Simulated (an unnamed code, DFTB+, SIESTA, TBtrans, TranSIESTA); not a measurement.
## Green-function transport: Ag chain with one bond drawn out by 0.8 Å

A study of how the conductance of Ag chain with one bond drawn out by 0.8 Å changes with the level of theory. The current runs along the third cell vector; the first and last atoms are layers of the leads.

Calculated with SIESTA 5.4.2, TranSIESTA 5.4.2, TBtrans 5.4.2, the unnamed code and DFTB+ 25.1 with libNEGF; PBE, numerical atomic orbitals (DZP), PseudoDojo norm-conserving files converted to PSML; other levels are named step by step, in the first sound run; inputs show where later runs differ.

## 1. Starting point

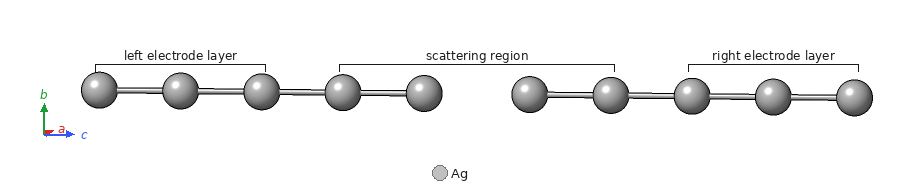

Start, viewed from the side, with the c axis across the page; silver light grey.

The cell holds 10 atoms: 10 Ag. Cell: a = 9.000 Å, b = 9.000 Å, c = 27.400 Å, α = 90.0°, β = 90.0°, γ = 90.0°. Regions: left electrode layer, 3 atoms (3 Ag); scattering region, 4 atoms (4 Ag); right electrode layer, 3 atoms (3 Ag). Vacuum lies along a and b. The structure's axis is c.

As a file:

```xyz
10
Lattice="9.0000 0.0000 0.0000 0.0000 9.0000 0.0000 0.0000 0.0000 27.4000" Properties=species:S:1:pos:R:3
Ag    4.5000    4.5000    1.3300
Ag    4.5000    4.5000    3.9900
Ag    4.5000    4.5000    6.6500
Ag    4.5000    4.5000    9.3100
Ag    4.5000    4.5000   11.9700
Ag    4.5000    4.5000   15.4300
Ag    4.5000    4.5000   18.0900
Ag    4.5000    4.5000   20.7500
Ag    4.5000    4.5000   23.4100
Ag    4.5000    4.5000   26.0700
```

## 2. Bulk run of the lead

First the electrode alone: a periodic run of one principal layer, saved for the self-energies. Its Fermi level is the reference for all that follows.

File ELEC.fdf:

```
SystemLabel ELEC
NumberOfAtoms 3
NumberOfSpecies 1
%block ChemicalSpeciesLabel
  1 47 Ag
%endblock ChemicalSpeciesLabel
LatticeConstant 1.0 Ang
%block LatticeVectors
  9.000000 0.000000 0.000000
  0.000000 9.000000 0.000000
  0.000000 0.000000 7.980000
%endblock LatticeVectors
AtomicCoordinatesFormat Ang
%block AtomicCoordinatesAndAtomicSpecies
  4.500000 4.500000 1.330000 1
  4.500000 4.500000 3.990000 1
  4.500000 4.500000 6.650000 1
%endblock AtomicCoordinatesAndAtomicSpecies
XC.Functional GGA
XC.Authors PBE
PAO.BasisSize DZP
PAO.EnergyShift 0.01 Ry
PAO.SplitNorm 0.15
Mesh.Cutoff 300 Ry
ElectronicTemperature 300 K
Spin non-polarized
MaxSCFIterations 200
SCF.MustConverge true
SCF.DM.Tolerance 0.0001
SCF.H.Tolerance 0.001 eV
SCF.Mixer.Method Pulay
SCF.Mixer.Weight 0.1
SCF.Mixer.History 10
WriteMullikenPop 1
%block kgrid.MonkhorstPack
  1 0 0 0.0
  0 1 0 0.0
  0 0 38 0.0
%endblock kgrid.MonkhorstPack
Diag.ParallelOverK true
TS.HS.Save true
TS.DE.Save true
```

The run is started by

```
> OMP_NUM_THREADS=1 siesta ELEC.fdf > dzp.lead.out
```

The log of the run:

```text
[set-up: chosen lines alone; mixer, timer, moment and ruler lines and repeats of a warning are left out throughout]
                           *  WELCOME TO SIESTA  *
reinit: Reading from file ELEC.fdf
reinit: System Label: ELEC
Semicore shell(s) with  8 electrons included in the valence for Ag
%block PAO.Basis                 # Define Basis set
# WARNING: This information might be incomplete!
Ag                    5                    # Species label, number of l-shells
 n=4   0   1                         # n, l, Nzeta
   2.481
   1.000
 n=5   0   2                         # n, l, Nzeta
   6.899      5.057
   1.000      1.000
 n=4   1   1                         # n, l, Nzeta
   2.799
   1.000
 n=5   1   1                         # n, l, Nzeta
   6.899
   1.000
 n=4   2   2                         # n, l, Nzeta
   4.369      2.859
   1.000      1.000
%endblock PAO.Basis
siesta: System type = chain
initatomlists: Number of atoms, orbitals, and projectors:      3    57    54
redata: Spin configuration                          = none
redata: Mesh Cutoff                                 =   300.0000 Ry
redata: Max. number of SCF Iter                     =      200
Total number of electrons:    57.000000
siesta: k-grid: Number of k-points = 20
Attempting to read DM from file... Failed...
InitMesh: MESH = 96 x 96 x 90 = 829440
InitMesh: Mesh cutoff (required, used) =   300.000   314.456 Ry
[...]
iscf     Eharris(eV)        E_KS(eV)     FreeEng(eV)     dDmax    Ef(eV) dHmax(eV)
   scf:    1   -12604.166376   -12630.587308   -12630.607920  1.592532 -2.130431 16.119128
   scf:    2   -12648.560382   -12640.744767   -12640.755525  0.779220 -3.217904  8.813787
   scf:    3   -12646.080215   -12643.832793   -12643.835399  0.339302 -3.734324  3.520562
   scf:    4   -12644.608542   -12644.356165   -12644.358676  0.166562 -4.059641  0.252267
   scf:    5   -12644.359200   -12644.357810   -12644.360325  0.007022 -4.098247  0.123864
   scf:    6   -12644.358644   -12644.358307   -12644.360826  0.005662 -4.130883  0.020474
   scf:    7   -12644.358333   -12644.358324   -12644.360843  0.001091 -4.134636  0.000817
mix: Pulay -- inversion failed, > SVD [rank/size] 4 / 6
   scf:    8   -12644.358324   -12644.358324   -12644.360843  0.000018 -4.134666  0.000463
SCF Convergence by DM+H criterion
max |DM_out - DM_in|         :     0.0000178929
max |H_out - H_in|      (eV) :     0.0004628690
SCF cycle converged after 8 iterations
[...]
siesta: E_KS(eV) =           -12644.3583
[...]
Max    0.000000    constrained
[...]
siesta: Final energy (eV):
siesta:  Band Struct. =   -1810.823449
siesta:       Kinetic =    4360.586715
siesta:       Hartree =    9395.988394
siesta:         Edftu =       0.000000
siesta:       Eso     =       0.000000
siesta:    Ext. field =       0.000000
siesta:         Exch. =   -1791.401991
siesta:         Corr. =    -100.484602
siesta:     Bulk bias =       0.000000
siesta:   Exch.-corr. =   -1891.886593
siesta:  Ion-electron =  -23379.978572
siesta:       Ion-ion =   -1129.068267
siesta:       Ekinion =       0.000000
siesta: D3 dispersion =       0.000000
siesta:         Total =  -12644.358324
siesta:         Fermi =      -4.134666
[...]
WARNING: BASIS_ENTHALPY and BASIS_HARRIS_ENTHALPY files are deprecated. They will be removed in future releases.
[...]
Mulliken Atomic Populations:
Atom #   charge [q] valence [e]  Species
     1     0.000000   19.000000  Ag
     2    -0.000000   19.000000  Ag
     3    -0.000000   19.000000  Ag
--------------------
 Total    -0.000000
[...]
InitMesh               1       0.061       0.061     0.52
[...]
Job completed
Job completed
```

Run time: 12 s. Hardware: 1 MPI rank of Intel Xeon at 2.70GHz, shared host; peak memory 0.27 GiB.

Numbers from this step:

```yaml
free_energy: -12644.3608 eV
fermi_energy: -4.135 eV
orbitals: 57
largest_coupling_past_the_next_principal_layer: 0 eV
```

SIESTA lists orbital radii in bohr. The longest on the lead's atoms, 6.90 bohr, is 3.65 Å, so two such orbitals overlap up to 7.30 Å; the nearest atoms of layers two apart are 10.64 Å apart. The projectors of the pseudopotentials let the Hamiltonian reach a little farther than the overlap.

A principal layer may touch only the next one. The stored Hamiltonian has no element past the next layer.

## 3. The junction at zero bias, case PBE, DZP

This step: PBE, numerical atomic orbitals (DZP), PseudoDojo norm-conserving files converted to PSML; open system by non-equilibrium Green functions (TranSIESTA 5.4.2).

Now the junction itself. A periodic cycle gives a start, then the density is found from Green functions with open boundaries, summed on a complex contour that starts below the deepest valence shell.

File DEV.fdf:

```
SystemLabel DEV
NumberOfAtoms 10
NumberOfSpecies 1
%block ChemicalSpeciesLabel
  1 47 Ag
%endblock ChemicalSpeciesLabel
LatticeConstant 1.0 Ang
%block LatticeVectors
  9.000000 0.000000 0.000000
  0.000000 9.000000 0.000000
  0.000000 0.000000 27.400000
%endblock LatticeVectors
AtomicCoordinatesFormat Ang
%block AtomicCoordinatesAndAtomicSpecies
  4.500000 4.500000 1.330000 1
  4.500000 4.500000 3.990000 1
  4.500000 4.500000 6.650000 1
  4.500000 4.500000 9.310000 1
  4.500000 4.500000 11.970000 1
  4.500000 4.500000 15.430000 1
  4.500000 4.500000 18.090000 1
  4.500000 4.500000 20.750000 1
  4.500000 4.500000 23.410000 1
  4.500000 4.500000 26.070000 1
%endblock AtomicCoordinatesAndAtomicSpecies
XC.Functional GGA
XC.Authors PBE
PAO.BasisSize DZP
PAO.EnergyShift 0.01 Ry
PAO.SplitNorm 0.15
Mesh.Cutoff 300 Ry
ElectronicTemperature 300 K
Spin non-polarized
MaxSCFIterations 200
SCF.MustConverge true
SCF.DM.Tolerance 0.002
SCF.H.Tolerance 0.03 eV
TS.SCF.DM.Tolerance 0.0001
TS.SCF.H.Tolerance 2.205e-04 Ry
SCF.Mixer.Method Pulay
SCF.Mixer.Weight 0.1
SCF.Mixer.History 10
WriteMullikenPop 1
%block kgrid.MonkhorstPack
  1 0 0 0.0
  0 1 0 0.0
  0 0 6 0.0
%endblock kgrid.MonkhorstPack
%block TS.Elecs
  Left
  Right
%endblock TS.Elecs
%block TS.Elec.Left
  HS ELEC.TSHS
  DM-init bulk
  chemical-potential Left
  semi-inf-direction -A3
  electrode-position 1
  bulk true
  Eta 0.0001 eV
  Out-of-core true
  tbt.Out-of-core false
%endblock TS.Elec.Left
%block TS.Elec.Right
  HS ELEC.TSHS
  DM-init bulk
  chemical-potential Right
  semi-inf-direction +A3
  electrode-position end -1
  bulk true
  Eta 0.0001 eV
  Out-of-core true
  tbt.Out-of-core false
%endblock TS.Elec.Right
%block TS.ChemPots
  Left
  Right
%endblock TS.ChemPots
%block TS.ChemPot.Left
  mu V/2
  contour.eq
    begin
      C-Left
      T-Left
    end
%endblock TS.ChemPot.Left
%block TS.Contour.C-Left
  part circle
  from -110.0 eV + V/2 to -10 kT + V/2
  points 40
  method g-legendre
%endblock TS.Contour.C-Left
%block TS.Contour.T-Left
  part tail
  from prev to inf
  points 10
  method g-fermi
%endblock TS.Contour.T-Left
%block TS.ChemPot.Right
  mu -V/2
  contour.eq
    begin
      C-Right
      T-Right
    end
%endblock TS.ChemPot.Right
%block TS.Contour.C-Right
  part circle
  from -110.0 eV - V/2 to -10 kT - V/2
  points 40
  method g-legendre
%endblock TS.Contour.C-Right
%block TS.Contour.T-Right
  part tail
  from prev to inf
  points 10
  method g-fermi
%endblock TS.Contour.T-Right
TS.Elecs.Neglect.Principal true
TS.Contours.Eq.Pole 2.5 eV
%block TS.Contours.nEq
  neq
%endblock TS.Contours.nEq
%block TS.Contour.nEq.neq
  part line
  from -|V|/2 - 5 kT to |V|/2 + 5 kT
  delta 0.02 eV
  method mid-rule
%endblock TS.Contour.nEq.neq
Diag.ParallelOverK true
SaveElectrostaticPotential true
DM.UseSaveDM true
SolutionMethod transiesta
TS.Voltage 0 eV
TS.SCF.dQ.Converge false
TS.Contours.nEq.Eta 0.005 eV
```

The run is started by

```
> OMP_NUM_THREADS=1 siesta DEV.fdf > dzp.scf0.out
```

The log of the run:

```text
[set-up: chosen lines alone; mixer, timer, moment and ruler lines and repeats of a warning are left out throughout]
                           *  WELCOME TO SIESTA  *
reinit: Reading from file DEV.fdf
reinit: System Label: DEV
Semicore shell(s) with  8 electrons included in the valence for Ag
# WARNING: This information might be incomplete!
siesta: System type = chain
initatomlists: Number of atoms, orbitals, and projectors:     10   190   180
redata: Spin configuration                          = none
redata: Mesh Cutoff                                 =   300.0000 Ry
redata: Max. number of SCF Iter                     =      200
Total number of electrons:   190.000000
siesta: k-grid: Number of k-points = 4
ts: Voltage                                         =    0.0000 Volts
ts: Electronic temperature                          =  300.000000 K
ts: Solution method                                 =    BTD
ts:           >> Electrodes <<
ts: >> Left
ts:   Semi-infinite direction for electrode         = negative wrt. E3
ts:   Chemical shift                                =    0.000000 eV
ts:   Electronic temperature                        =  300.000000 K
ts:   Bulk H, S in electrode region                 =    T
ts: >> Right
ts:   Semi-infinite direction for electrode         = positive wrt. E3
ts:   Chemical shift                                =    0.000000 eV
ts:   Electronic temperature                        =  300.000000 K
ts:   Bulk H, S in electrode region                 =    T
ts:            >> Residual contour <<
ts:    Number of poles                              =   16
ts:          >> Equilibrium contour <<
 Left principal cell is perfect!
 Right principal cell is perfect!
Attempting to read DM, EDM from TSDE file... Failed...
Attempting to read DM from file... Failed...
transiesta: Initialization run using siesta
InitMesh: MESH = 96 x 96 x 288 = 2654208
InitMesh: Mesh cutoff (required, used) =   300.000   305.342 Ry
[...]
iscf     Eharris(eV)        E_KS(eV)     FreeEng(eV)     dDmax    Ef(eV) dHmax(eV)
   scf:    1   -42014.540868   -42101.318311   -42101.396647  1.621048 -2.159212 18.618777
   scf:    2   -42140.928959   -42130.757043   -42130.788184  1.320014 -2.841065 21.032245
   scf:    3   -42142.906123   -42137.612373   -42137.616332  0.198191 -3.212917 12.752218
   scf:    4   -42151.012092   -42145.879858   -42145.884860  0.424556 -3.922610  3.179828
   scf:    5   -42147.460867   -42146.752789   -42146.758341  0.080892 -4.069109  1.761260
   scf:    6   -42147.250262   -42147.115782   -42147.121996  0.093393 -4.189005  0.186592
   scf:    7   -42147.115869   -42147.117678   -42147.123888  0.013918 -4.179787  0.212006
   scf:    8   -42147.117536   -42147.117965   -42147.124248  0.004898 -4.194236  0.111862
   scf:    9   -42147.117027   -42147.117960   -42147.124405  0.005403 -4.226762  0.135705
   scf:   10   -42147.118648   -42147.118412   -42147.124826  0.002445 -4.224385  0.058834
   scf:   11   -42147.118895   -42147.118772   -42147.125158  0.003378 -4.230870  0.011397
   scf:   12   -42147.118747   -42147.118766   -42147.125157  0.000538 -4.230627  0.015437
SCF Convergence by DM+H criterion
max |DM_out - DM_in|         :     0.0005378284
max |H_out - H_in|      (eV) :     0.0154370034
SCF cycle converged after 12 iterations
[...]
*  WELCOME TO TRANSIESTA  *
[...]
transiesta: Initializing bulk DM in electrodes.
[...]
transiesta: Charge distribution, target =    190.00000
Total charge                  [Q]  :    189.96355
Device                        [D]  :     75.66586
Left                          [E1] :    56.64804
Left                 / device [C1] :     0.32482
Right                         [E2] :    56.64804
Right                / device [C2] :     0.32482
Other                         [O]  :      0.35196
Excess charge                [dQ]  : -3.64540E-02
ts-q:         D        E1        C1        E2        C2         dQ
ts-q:    75.699    56.648     0.335    56.648     0.335  0.177E-01
[...]
iscf     Eharris(eV)        E_KS(eV)     FreeEng(eV)     dDmax    Ef(eV) dHmax(eV)
ts-scf:    1   -50542.284148   -50541.701221   -50541.701221  0.028799 -4.230627  0.218135
ts-q:    75.666    56.648     0.332    56.648     0.332 -0.226E-01
ts-scf:    2   -50541.230464   -50541.469600   -50541.469600  0.014067 -4.230627  0.042014
ts-q:    75.668    56.648     0.332    56.648     0.332 -0.199E-01
ts-scf:    3   -50541.486800   -50541.478037   -50541.478037  0.001265 -4.230627  0.037657
ts-q:    75.667    56.648     0.331    56.648     0.331 -0.219E-01
ts-scf:    4   -50541.434582   -50541.456466   -50541.456466  0.002035 -4.230627  0.029487
ts-q:    75.667    56.648     0.332    56.648     0.332 -0.200E-01
ts-scf:    5   -50541.509243   -50541.482752   -50541.482752  0.002847 -4.230627  0.007954
ts-q:    75.666    56.648     0.333    56.648     0.333 -0.202E-01
ts-scf:    6   -50541.499652   -50541.491218   -50541.491218  0.001255 -4.230627  0.002001
ts-q:    75.667    56.648     0.333    56.648     0.333 -0.190E-01
ts-scf:    7   -50541.495410   -50541.493243   -50541.493243  0.000705 -4.230627  0.010164
ts-q:    75.666    56.648     0.333    56.648     0.333 -0.206E-01
ts-scf:    8   -50541.482201   -50541.487830   -50541.487830  0.000706 -4.230627  0.004506
ts-q:    75.666    56.648     0.333    56.648     0.333 -0.201E-01
ts-scf:    9   -50541.490808   -50541.489286   -50541.489286  0.000188 -4.230627  0.000291
mix: Pulay -- inversion failed, > SVD [rank/size] 6 / 8
ts-q:    75.666    56.648     0.333    56.648     0.333 -0.201E-01
ts-scf:   10   -50541.489198   -50541.489244   -50541.489244  0.000012 -4.230627  0.000025
SCF Convergence by DM+H criterion
max |DM_out - DM_in|         :     0.0000119893
max |H_out - H_in|      (eV) :     0.0000251887
     Q(TS) - Q(dev)          :    -0.0201446879
SCF cycle converged after 10 iterations
[...]
siesta: E_KS(eV) =           -42147.2507
[...]
Max    0.110441    constrained
[...]
Max    0.110441    constrained
[...]
transiesta: Charge distribution, target =    190.00000
Total charge                  [Q]  :    189.97986
Device                        [D]  :     75.66634
Left                          [E1] :    56.64804
Left                 / device [C1] :     0.33273
Right                         [E2] :    56.64804
Right                / device [C2] :     0.33273
Other                         [O]  :      0.35196
Excess charge                [dQ]  : -2.01447E-02
[...]
siesta: Final energy (eV):
siesta:  Band Struct. =   -6049.175580
siesta:       Kinetic =   14539.535898
siesta:       Hartree =   31054.447917
siesta:         Edftu =       0.000000
siesta:       Eso     =       0.000000
siesta:    Ext. field =       0.000000
siesta:         Exch. =   -5971.548317
siesta:         Corr. =    -334.732277
siesta:     Bulk bias =       0.000000
siesta:   Exch.-corr. =   -6306.280595
siesta:  Ion-electron =  -77419.693682
siesta:       Ion-ion =   -4015.260257
siesta:       Ekinion =       0.000000
siesta: D3 dispersion =       0.000000
siesta:         Total =  -42147.250720
ts:         E-dN  =       0.000000
ts:     Band Stru =   -2416.224498
ts:       Kinetic =    5819.671714
ts:      Ion-elec =  -77094.068023
ts:         Total =  -50541.489244
siesta:         Fermi =      -4.230627
siesta: Atomic forces (eV/Ang):
siesta:      1    0.000000    0.000000    0.002058
siesta:      2    0.000000   -0.000000    0.015041
siesta:      3   -0.000000    0.000000    0.003464
siesta:      4    0.000000    0.000000    0.110441
siesta:      5    0.000000    0.000000    0.099006
siesta:      6   -0.000000    0.000000   -0.099006
siesta:      7    0.000000    0.000000   -0.110441
siesta:      8    0.000000   -0.000000   -0.003464
siesta:      9   -0.000000   -0.000000   -0.015041
siesta:     10   -0.000000    0.000000   -0.002058
siesta: ----------------------------------------
siesta:    Tot    0.000000    0.000000    0.000000
[...]
WARNING: BASIS_ENTHALPY and BASIS_HARRIS_ENTHALPY files are deprecated. They will be removed in future releases.
[...]
Mulliken Atomic Populations:
Atom #   charge [q] valence [e]  Species
     1     0.000000   19.000000  Ag
     2    -0.000064   19.000064  Ag
     3     0.009676   18.990324  Ag
     4    -0.040647   19.040647  Ag
     5     0.041107   18.958893  Ag
     6     0.041107   18.958893  Ag
     7    -0.040647   19.040647  Ag
     8     0.009676   18.990324  Ag
     9    -0.000064   19.000064  Ag
    10    -0.000000   19.000000  Ag
--------------------
 Total     0.020145
[...]
dhscf: Vacuum level (max, mean) =    0.052833    0.001626 eV
[...]
InitMesh               1       0.069       0.069     0.10
[...]
Job completed
Job completed
```

Run time: 68 s. Hardware: 1 MPI rank; peak memory 0.51 GiB.

Numbers from this step:

```
orbitals                         : 190
excess charge of the open region : -0.0201 e
```

The open region is not held to a fixed charge; it ends 0.020 electron under neutrality, which is small.

(Part 1 of 5 ends here.)

[Logs are printed without paths, hosts, clocks, repeated set-up lines and the standing remarks that a program may print on its own settings, such as how far it seeks lower states.]

[Hosts, paths, dates, database ids (printed as entryN), source tags and the programs' standing remarks are cut or masked in the printed files.]

[The hand estimate by Mott's formula is printed only where it lies within 25 % of the full integral.]
